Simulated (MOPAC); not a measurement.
**PM7- (COSMO acetonitrile) run of CH5FOSiSn (SMILES O[SiH]1[CH2][SnH]1[F])**

Aim: the vertical electron affinity of CH5FOSiSn at PM7- (COSMO acetonitrile), from 2 runs. 

The calculation is run with MOPAC 23.2.5.

## (1) The system as given

The species is CH5FOSiSn (10 atoms), typed as a singlet with charge 0. SMILES: `O[SiH]1[CH2][SnH]1[F]`. The shape comes from a force field and isn't a relaxed structure.

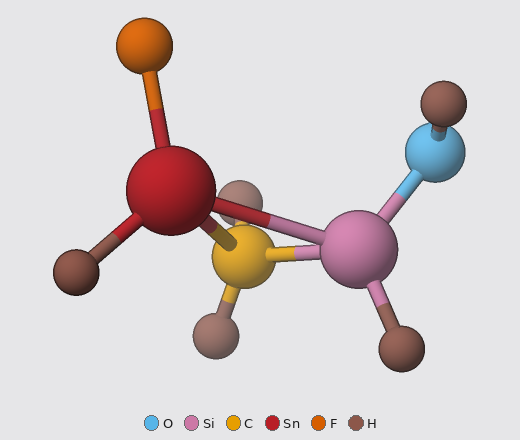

Viewed from a chosen angle; oxygen blue, silicon pink, carbon amber, tin red, fluorine orange, hydrogen brown.

## (2) The charge distribution at PM7- (COSMO acetonitrile)

The input, job.mop:

```
MULLIK SINGLET EPS=35.7 MULLIK BONDS PI 1SCF PM7- AUX(PRECISION=6) THREADS=1


O     -2.030700     0.099200     0.986300
Si    -0.961900    -0.701000    -0.015300
C      0.716400    -0.538900     0.592000
Sn     0.908400     0.838900    -1.041200
F      0.883200     2.626800    -0.340200
H     -2.516400     0.802400     0.359400
H     -1.292000    -1.993300    -0.600900
H      0.856400    -0.035400     1.593100
H      1.362400    -1.438200     0.497400
H      2.157300     0.288400    -2.027700
```

The run is started by

```bash
mopac job.mop
```

job.out:

```text
MOPAC v23.2.5
PM7- CALCULATION RESULTS

 *  PM7        - The PM7 Hamiltonian to be used
 *  SINGLET    - SPIN STATE DEFINED AS A SINGLET
 *  EPS=35.7   - USE COSMO IMPLICIT SOLVATION MODEL
 *  1SCF       - DO 1 SCF AND THEN STOP
 *  THREADS=1  - MULTI-THREADING NOT USED
 *  AUX        - OUTPUT AUXILIARY INFORMATION
 *  BONDS      - FINAL BOND-ORDER MATRIX TO BE PRINTED
 *  MULLIK     - THE MULLIKEN ANALYSIS TO BE PERFORMED
 *  PI         - BONDS MATRIX, SPLIT INTO SIGMA-PI-DELL COMPONENTS, TO BE PRINTED
MULLIK SINGLET EPS=35.7 MULLIK BONDS PI 1SCF PM7- AUX(PRECISION=6) THREADS=1

   ATOM   CHEMICAL          X               Y               Z
  NUMBER   SYMBOL      (ANGSTROMS)     (ANGSTROMS)     (ANGSTROMS)

     1       O         -2.03070000  *   0.09920000  *   0.98630000  *
     2      Si         -0.96190000  *  -0.70100000  *  -0.01530000  *
     3       C          0.71640000  *  -0.53890000  *   0.59200000  *
[... 6 lines of this table left out ...]
    10       H          2.15730000  *   0.28840000  *  -2.02770000  *

          CARTESIAN COORDINATES

    NO.       ATOM           X           Y           Z

[... 14 lines left out ...]
 ALL CONVERGERS ARE NOW FORCED ON
[... 3 lines left out ...]
 ALL CONVERGERS ARE NOW FORCED ON
[... 11 lines left out ...]
          FINAL HEAT OF FORMATION =       -109.48427 KCAL/MOL =    -458.08218 KJ/MOL
[... 2 lines left out ...]
          DIELECTRIC ENERGY       =         -0.92786 EV
[... 6 lines left out ...]
          MOLECULAR WEIGHT        =        198.8238         POINT GROUP:  C1
[... 40 lines left out ...]
              NET ATOMIC CHARGES AND DIPOLE CONTRIBUTIONS
[... 7 lines left out ...]
 DIPOLE           X         Y         Z       TOTAL
[... 50 lines left out ...]
                 S-SIGMA    S-SIGMA    S-SIGMA    S-SIGMA    S-SIGMA
                  H  6       H  7       H  8       H  9       H 10
------------------------------------------------------------------
 S-SIGMA  H  6   0.827547
 S-SIGMA  H  7   0.000998   0.969666
 S-SIGMA  H  8   0.000042   0.000623   0.947059
 S-SIGMA  H  9   0.000216   0.001177   0.001782   0.950047
 S-SIGMA  H 10   0.000027   0.000182   0.000747   0.001651   0.993660

          BONDING CONTRIBUTION OF EACH M.O.

  0.1800  1.1034  2.1758  1.5319  1.2949  1.5391  0.2128  0.9120  0.8529  1.3571
  1.4149  1.8292  0.7818  1.4476  1.5148 -1.7491 -1.5927 -1.4819 -1.7901 -1.6169
 -1.8792 -1.6841 -1.9131 -1.8640 -1.6323 -0.1144 -0.0957 -0.1629 -0.2657 -0.3060

            (VALENCIES)   BOND ORDERS

     1  O     (1.856)     2 Si 0.992     6  H 0.815     3  C 0.015     7  H 0.015     4 Sn 0.014

     2 Si     (3.823)     1  O 0.992     3  C 0.979     7  H 0.975     4 Sn 0.799     8  H 0.025     6  H 0.022
                          9  H 0.020

     3  C     (3.783)     2 Si 0.979     9  H 0.932     8  H 0.922     4 Sn 0.914     1  O 0.015     5  F 0.012

     4 Sn     (3.311)    10  H 0.983     3  C 0.914     2 Si 0.799     5  F 0.582     1  O 0.014
[... 11 lines of this table left out ...]
    10  H     (0.995)     4 Sn 0.983

           MULLIKEN POPULATION ANALYSIS

        MULLIKEN POPULATIONS AND CHARGES

      NO.  ATOM   POPULATION      CHARGE
        1    O     6.866846     -0.866846
        2   Si     3.549724      0.450276
        3    C     5.112518     -1.112518
[... 6 lines of this table left out ...]
       10    H     0.906006      0.093994

 *                    *
 * JOB ENDED NORMALLY *
 *                    *

 TOTAL JOB TIME:             1.03 SECONDS

 == MOPAC DONE ==
```

Wall time 1.3 s (1 thread of Arm Neoverse N1, shared host).

Atomic charges (e):

| atom | program's own | Mulliken |
| --- | --- | --- |
| O1 | -0.727 | -0.867 |
| Si2 | -0.049 | +0.450 |
| C3 | -0.747 | -1.113 |
| Sn4 | +1.294 | +1.313 |
| F5 | -0.640 | -0.656 |
| H6 | +0.395 | +0.390 |
| H7 | +0.024 | -0.043 |
| H8 | +0.195 | +0.217 |
| H9 | +0.189 | +0.213 |
| H10 | +0.067 | +0.094 |

## (3) The doublet anion, same level

The input, ch5fosisn.mop:

```
PM7- DOUBLET MULLIK CHARGE=-1 EPS=35.7 BONDS 1SCF PI MULLIK UHF THREADS=1 AUX(PRECISION=6)
properties of CH5FOSiSn

O     -2.030700     0.099200     0.986300
Si    -0.961900    -0.701000    -0.015300
C      0.716400    -0.538900     0.592000
Sn     0.908400     0.838900    -1.041200
F      0.883200     2.626800    -0.340200
H     -2.516400     0.802400     0.359400
H     -1.292000    -1.993300    -0.600900
H      0.856400    -0.035400     1.593100
H      1.362400    -1.438200     0.497400
H      2.157300     0.288400    -2.027700
```

The run is started by

```bash
mopac ch5fosisn.mop
```

ch5fosisn.out:

```text
MOPAC v23.2.5
PM7- CALCULATION RESULTS

 *  PM7        - The PM7 Hamiltonian to be used
 *  DOUBLET    - SPIN STATE DEFINED AS A DOUBLET
 *  UHF        - UNRESTRICTED HARTREE-FOCK CALCULATION
 *
 *
 *
 *                 CHARGE ON SYSTEM = -1
 *
 *
 *
 *  EPS=35.7   - USE COSMO IMPLICIT SOLVATION MODEL
 *  1SCF       - DO 1 SCF AND THEN STOP
 *  THREADS=1  - MULTI-THREADING NOT USED
 *  AUX        - OUTPUT AUXILIARY INFORMATION
 *  BONDS      - FINAL BOND-ORDER MATRIX TO BE PRINTED
 *  MULLIK     - THE MULLIKEN ANALYSIS TO BE PERFORMED
 *  PI         - BONDS MATRIX, SPLIT INTO SIGMA-PI-DELL COMPONENTS, TO BE PRINTED
PM7- DOUBLET MULLIK CHARGE=-1 EPS=35.7 BONDS 1SCF PI MULLIK UHF THREADS=1 AUX(PRECISION=6)
 properties of CH5FOSiSn

   ATOM   CHEMICAL          X               Y               Z
  NUMBER   SYMBOL      (ANGSTROMS)     (ANGSTROMS)     (ANGSTROMS)

     1       O         -2.03070000  *   0.09920000  *   0.98630000  *
     2      Si         -0.96190000  *  -0.70100000  *  -0.01530000  *
     3       C          0.71640000  *  -0.53890000  *   0.59200000  *
[... 6 lines of this table left out ...]
    10       H          2.15730000  *   0.28840000  *  -2.02770000  *

          CARTESIAN COORDINATES

    NO.       ATOM           X           Y           Z

[... 24 lines left out ...]
          FINAL HEAT OF FORMATION =       -197.37710 KCAL/MOL =    -825.82579 KJ/MOL
[... 2 lines left out ...]
          DIELECTRIC ENERGY       =         -2.82974 EV
[... 8 lines left out ...]
          MOLECULAR WEIGHT        =        198.8238         POINT GROUP:  C1
[... 46 lines left out ...]
              NET ATOMIC CHARGES AND DIPOLE CONTRIBUTIONS
[... 7 lines left out ...]
 DIPOLE           X         Y         Z       TOTAL
[... 72 lines left out ...]
          BONDING CONTRIBUTION OF EACH ALPHA M.O.

  0.0829  0.5438  1.0976  0.7273  0.4787  0.5781  0.1473  0.5112  0.4117  0.5698
  0.6887  0.8877  0.4534  0.3788  0.4122  0.2303 -0.7779 -0.7563 -0.8705 -0.8249
 -0.9382 -0.8597 -0.9671 -0.9407 -0.7836 -0.0513 -0.0573 -0.0846 -0.1343 -0.1530

          BONDING CONTRIBUTION OF EACH BETA  M.O.

  0.0880  0.5468  1.0969  0.7425  0.5495  0.4141  0.0602  0.7683  0.4407  0.6389
  0.7097  0.9091  0.4421  0.5768  0.3955 -0.6437 -0.7517 -0.6604 -0.8103 -0.7253
 -0.7967 -0.8707 -0.9624 -0.9357 -0.7556 -0.0590 -0.0446 -0.0780 -0.1326 -0.1523

            (VALENCIES)   BOND ORDERS

     1  O     (1.824)     2 Si 0.958     6  H 0.855     3  C 0.016     7  H 0.013

     2 Si     (3.238)     7  H 0.988     1  O 0.958     3  C 0.945     4 Sn 0.246     8  H 0.025     6  H 0.022
                          9  H 0.021

     3  C     (3.661)     9  H 0.959     8  H 0.950     2 Si 0.945     4 Sn 0.790     1  O 0.016

     4 Sn     (3.327)    10  H 0.966     3  C 0.790     5  F 0.467     2 Si 0.246
[... 11 lines of this table left out ...]
    10  H     (0.993)     4 Sn 0.966

           MULLIKEN POPULATION ANALYSIS

        MULLIKEN POPULATIONS AND CHARGES

      NO.  ATOM   POPULATION      CHARGE
        1    O     6.883724     -0.883724
        2   Si     3.734329      0.265671
        3    C     5.215957     -1.215957
[... 6 lines of this table left out ...]
       10    H     1.096207     -0.096207

 *                    *
 * JOB ENDED NORMALLY *
 *                    *

 TOTAL JOB TIME:             0.05 SECONDS

 == MOPAC DONE ==
```

Wall time 0.06 s (1 thread of Arm Neoverse N1, shared host).

Atomic charges (e):

| atom | program's own | Mulliken |
| --- | --- | --- |
| O1 | -0.745 | -0.884 |
| Si2 | -0.310 | +0.266 |
| C3 | -0.850 | -1.216 |
| Sn4 | +1.061 | +1.095 |
| F5 | -0.715 | -0.732 |
| H6 | +0.364 | +0.356 |
| H7 | -0.036 | -0.132 |
| H8 | +0.160 | +0.173 |
| H9 | +0.156 | +0.171 |
| H10 | -0.085 | -0.096 |

## (4) Outcome

Level: PM7- (COSMO acetonitrile).

```
                                         quantity            value
                 singlet CH5FOSiSn: dipole moment           7.29 D
                   singlet CH5FOSiSn: HOMO energy         -8.30 eV
                   singlet CH5FOSiSn: LUMO energy         -0.34 eV
                 singlet CH5FOSiSn: HOMO–LUMO gap          7.96 eV
             singlet CH5FOSiSn: heat of formation  -109.5 kcal/mol
doublet anion: HOMO energy (highest over α and β)         -6.11 eV
 doublet anion: LUMO energy (lowest over α and β)          1.69 eV
                 doublet anion: heat of formation  -197.4 kcal/mol
                              doublet anion: ⟨S²⟩            0.768
vertical electron affinity (to the doublet anion)         3.811 eV
```

What this shows: At fixed nuclei the extra electron is bound by 3.81 eV (88 kcal/mol). Mulliken charges (singlet CH5FOSiSn) run from -1.11 on C3 to +1.31 on Sn4. Mulliken charges (doublet anion) run from -1.22 on C3 to +1.09 on Sn4.
